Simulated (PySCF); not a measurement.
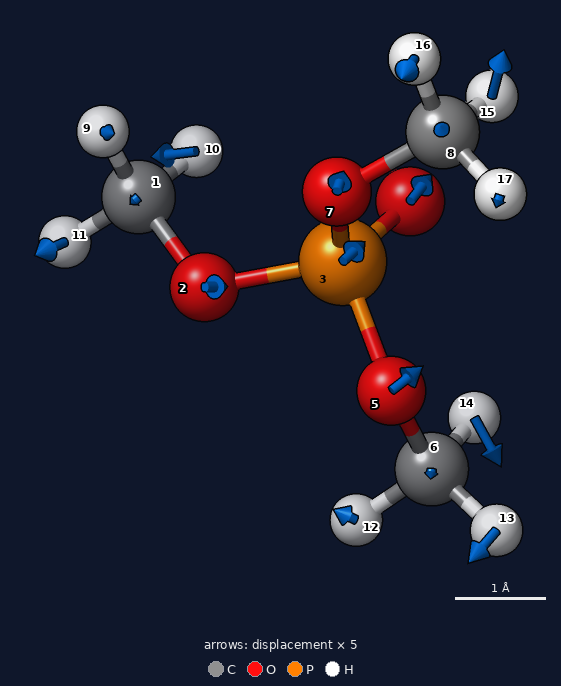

This is a relaxation of C3H9O4P. The starting structure is drawn; blue arrows show the displacements, 5 times their true length. The two geometries are superimposed by the best rigid fit.

A ball-and-stick model, seen at a tilt.

The start comes from GFN2-xTB.

Computed with PySCF, PBE0-D3(BJ)/def2-SVP geometry optimisation, gas phase. 

Q: What did the optimiser do to the structure, and how much energy did it gain?

A: The atom that moves furthest after the best rigid fit is an H atom (0.14 Å). By element the largest moves are H 0.14 Å, O 0.11 Å, P 0.09 Å, C 0.04 Å. Among the contacts that change: O–P 1.466 → 1.479 Å, C–H 1.092 → 1.101 Å, O–P 1.594 → 1.600 Å. After 6 geometry steps the energy has fallen by 0.040 eV.

The PBE0-D3(BJ)/def2-SVP geometry optimisation behind this (17 atoms in its input) took 74 s (wall time) on one thread of Arm Neoverse V2, with a peak memory of 0.65 GiB. The host was shared with other jobs.
